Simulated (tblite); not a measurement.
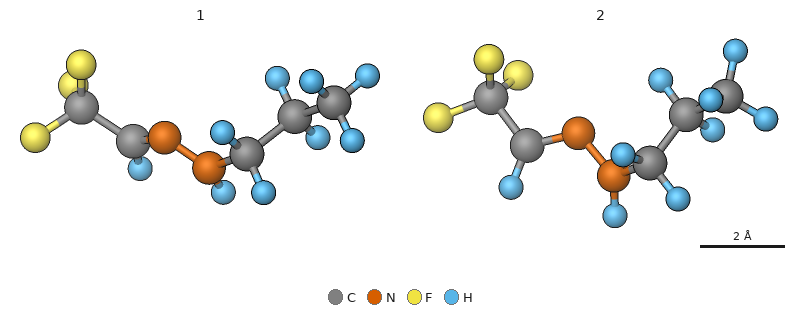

Two geometries of C$_{5}$H$_{9}$F$_{3}$N$_{2}$, drawn at one scale. One is the start of a relaxation, the other its converged end. A ball-and-stick model, seen at a tilt.

These are results of GFN2-xTB geometry optimisation, gas phase in tblite 0.8.0, not measurements. 

Question: Which geometry has the lower energy?

Answer: Structure 1 is the relaxed one. The atom that moves furthest after the best rigid fit is an H atom (1.48 Å). By element the largest moves are H 1.48 Å, F 1.10 Å, N 0.52 Å, C 0.37 Å. Some distances before and after: N–N 1.399 → 1.300 Å, H–N 1.072 → 1.020 Å, C–F 1.385 → 1.335 Å, C–H 1.132 → 1.093 Å. Bond angles that change, for instance: C–C–F 104.9° → 111.5°, C–C–F 107.6° → 113.8°, F–C–F 111.4° → 105.3°. Groups turn about C–C by about 80°, C–N by about 45°, N–N by about 45°. Over 147 geometry steps the energy falls by 133.8 kJ/mol. The run took 0.67 s on 1 thread of AMD EPYC 9R45 96-Core Processor (shared host).
